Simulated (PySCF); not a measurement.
**C5H10OSi: density, localisation and related maps**

Input file:

```
{"job": {"kind": "uv", "xc": "wB97X-D", "basis": "def2-SVPD", "nstates": 8, "ntriplets": 3}, "charge": 0, "multiplicity": 1}
C     -0.613153    -1.915292     0.204532
C     -0.178987    -0.659670     0.118021
O     -0.954492     0.433532    -0.177648
C     -2.323830     0.231378    -0.403824
C      1.224603    -0.267432     0.277808
C      1.521341     1.056024     1.005728
Si     1.870230     1.137841    -0.832597
H      0.075406    -2.704647     0.440748
H     -1.636314    -2.204681     0.053053
H     -2.745258     1.215259    -0.606614
H     -2.814736    -0.198647     0.475455
H     -2.494516    -0.423317    -1.265253
H      1.867393    -1.098058     0.538315
H      0.654868     1.558463     1.409757
H      2.332778     1.011942     1.718916
H      3.260382     1.029072    -1.245221
H      0.947289     1.810264    -1.721086
```

Command:

```sh
OMP_NUM_THREADS=1 python probes_run.py task.json out
```

Geometry: GFN2-xTB.

Theory: wB97X-D/def2-SVPD, SCF density, gas phase in PySCF.

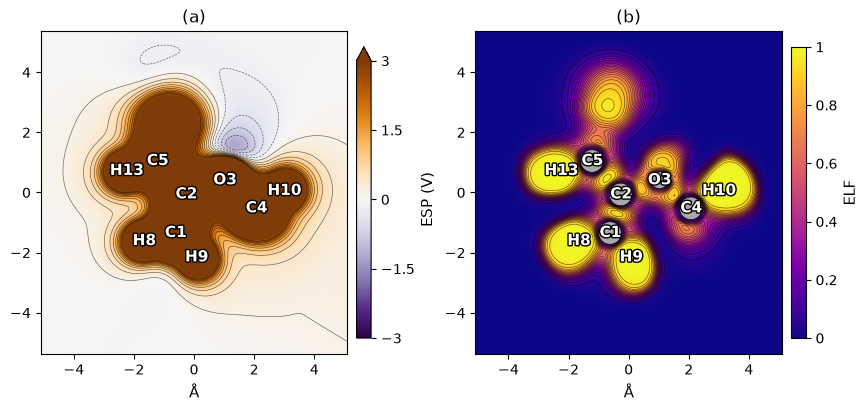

Figure 1. (a) molecular electrostatic potential; (b) ELF on the plane of atoms C2, C1 and H8. Grey discs cover the atomic cores in the ELF map.

### What does the map show?

Atoms in the plane: C, O and H.
C–C (1.33 Å): the ELF peaks at about 0.95 between the atoms (a multiple bond).
C–O (1.37 Å): the ELF peaks at about 0.90 between the atoms; a polar covalent bond.
C–H (1.07 Å): the ELF climbs to about 1 towards the hydrogen, as it does in any bond to H (an ordinary covalent bond to hydrogen).
C–C (1.47 Å): the ELF peaks at about 0.95 between the atoms; a covalent bond.
The ELF also peaks beside O3, away from the bonds: lone-pair regions.
In this plane, outside the dense part of the molecule, the potential is most negative (−1.3 V) near O3.

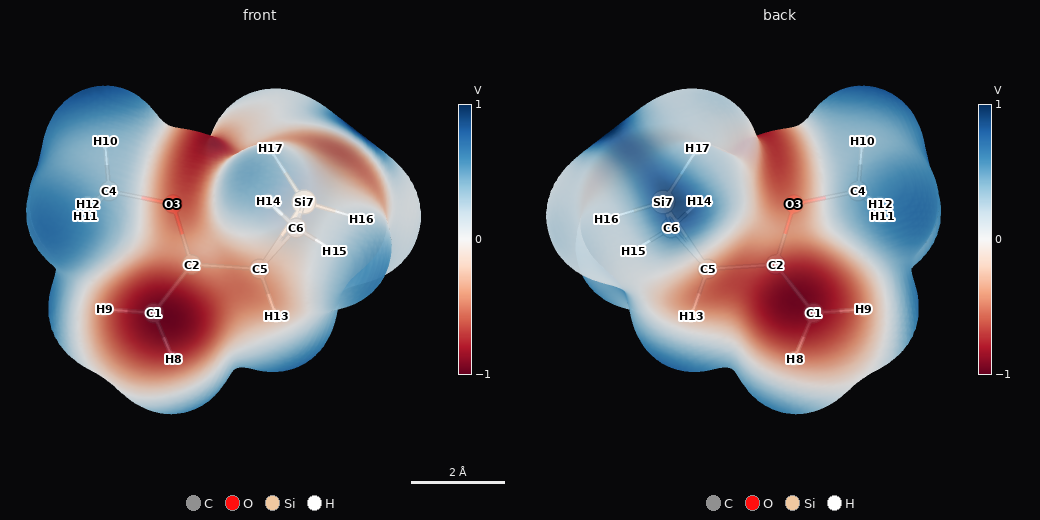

Figure 2. The molecular electrostatic potential painted on the density surface at 0.002 e/bohr³, seen from the front and from behind; red is negative and blue positive.

### Describe the electrostatic potential map.

The most negative region (about −1.0 V) lies over the π face of C1 and C2, the most positive (about +1.0 V) over Si7.

The TDDFT wB97X-D/def2-SVPD run behind this (17 atoms in its input) needed 1.8 min (wall time) on one thread of Arm Neoverse N1, with a peak memory of 0.96 GiB. The host was shared with other jobs, which can slow a run.
